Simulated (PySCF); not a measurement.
**BH$_{9}$O$_{3}$Si$_{4}$: density, localisation and related maps**

Input file:

```
{"job": {"kind": "nmr", "xc": "PBE0", "basis": "pcSseg-1"}, "charge": 0, "multiplicity": 1}
Si     3.459797     0.058570    -0.582980
O      1.987814    -0.499804    -0.190902
Si     0.654694    -0.386701     0.694109
O     -0.305900    -1.587916     0.161722
B     -1.546883    -1.777004    -0.258621
Si    -2.801256    -0.230142    -0.264427
Si    -1.544960     1.669538     0.164948
O     -0.038253     1.042891     0.464164
H      3.364617     1.475086    -0.929547
H      4.317359    -0.137472     0.586111
H      3.837436    -0.782714    -1.715641
H      0.889779    -0.624662     2.103164
H     -1.801922    -2.873199    -0.625845
H     -3.551660    -0.071848    -1.528997
H     -3.882041    -0.337905     0.741497
H     -1.802337     2.439663     1.390415
H     -1.243283     2.635649    -0.899732
```

Command:

```sh
OMP_NUM_THREADS=1 python probes_run.py task.json out
```

Geometry: GFN2-xTB.

Computed with PySCF, PBE0/pcSseg-1, SCF density, gas phase, non-relativistic.

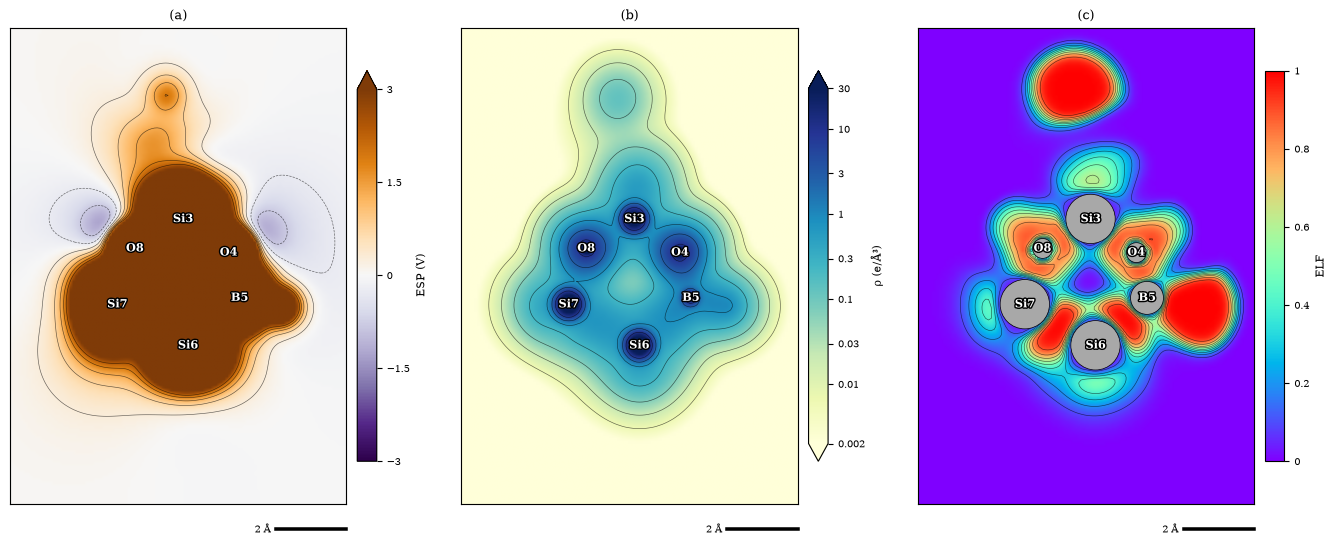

Figure 1. (a) molecular electrostatic potential; (b) electron density; (c) ELF on the plane of atoms Si6, Si7 and O8. Grey discs cover the atomic cores in the ELF map.

Q: What does the map show?

A: The section cuts through Si, O and B sites. B–O (1.32 Å): ρ is about 2.2 e/Å³ halfway; the ELF peaks at about 0.90 between the atoms; a short, strongly polar bond. Si–O (1.63 Å): ρ is about 1.2 e/Å³ halfway; the ELF peaks at about 0.90 between the atoms; a polar covalent bond. Si–B (1.99 Å): ρ at the midpoint is about 0.82 e/Å³; the ELF peaks at about 1 between the atoms, as expected for a covalent bond. Si–Si (2.32 Å): ρ at the midpoint is about 0.67 e/Å³; the ELF peaks at about 1 between the atoms (a covalent bond). Si–O (1.66 Å): ρ is about 1 e/Å³ halfway; the ELF peaks at about 0.85 between the atoms (a polar covalent bond). The ELF also peaks beside O4, away from the bonds: lone-pair regions. In this plane, outside the dense part of the molecule, the potential is most negative (−1.2 V) near O8.

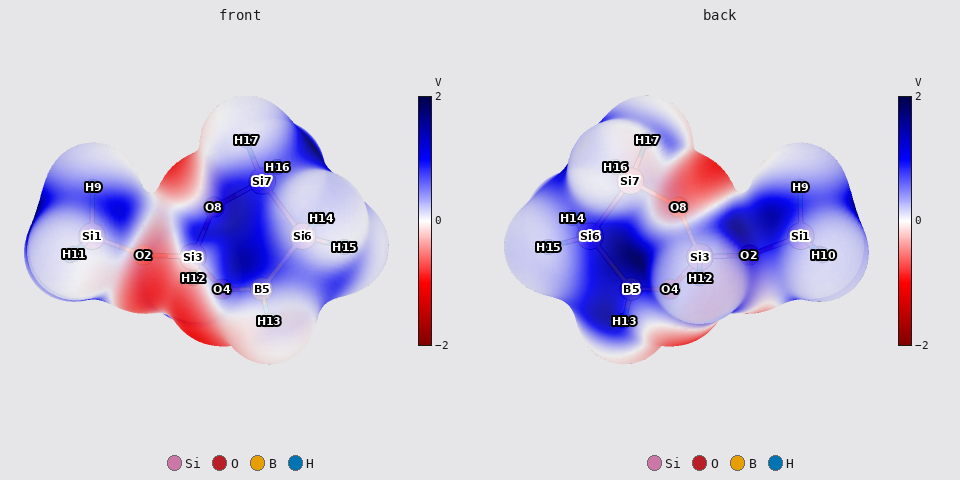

Figure 2. The electrostatic potential painted on the density surface at 0.002 e/bohr³, seen from the front and from behind; the colour scale runs from red (negative) to blue (positive).

Q: Which sites attract a positive test charge, and which a negative one?

A: A positive charge is drawn to the negative regions and a negative charge to the positive ones. The most negative region (about −0.9 V) lies over O2, O4 and O8, the most positive (about +1.8 V) over Si1, Si3, Si6 and Si7.

Cost: the PBE0/pcSseg-1 NMR shielding run behind this (17 atoms in its input) took 1.7 min on one thread of Arm Neoverse N1, with a peak memory of 0.95 GiB. The host was shared with other jobs.
